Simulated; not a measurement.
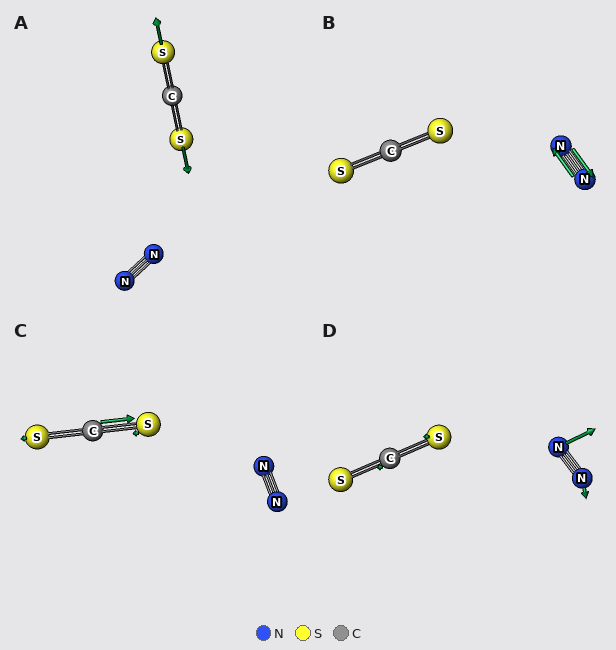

4 normal modes of one molecule or complex, as arrows. Harmonic vibrations computed with RKS PBE0-D4/def2-TZVP at a stationary point of the same level.

Question: Match the panels to the wavenumbers 47 cm⁻¹, 692 cm⁻¹, 1596 cm⁻¹, 2484 cm⁻¹.

Answer: A: 692 cm⁻¹, in-phase stretching of 2 C–S bonds
B: 2484 cm⁻¹, N–N stretching
C: 1596 cm⁻¹, out-of-phase stretching of 2 C–S bonds
D: 47 cm⁻¹

Run time: the PBE0-D4/def2-TZVP vibrational analysis behind this (5 atoms in its input) needed 25 s (wall time) on 4 threads of Intel Xeon Platinum 8488C. The host was shared with other jobs. The program was a development build.
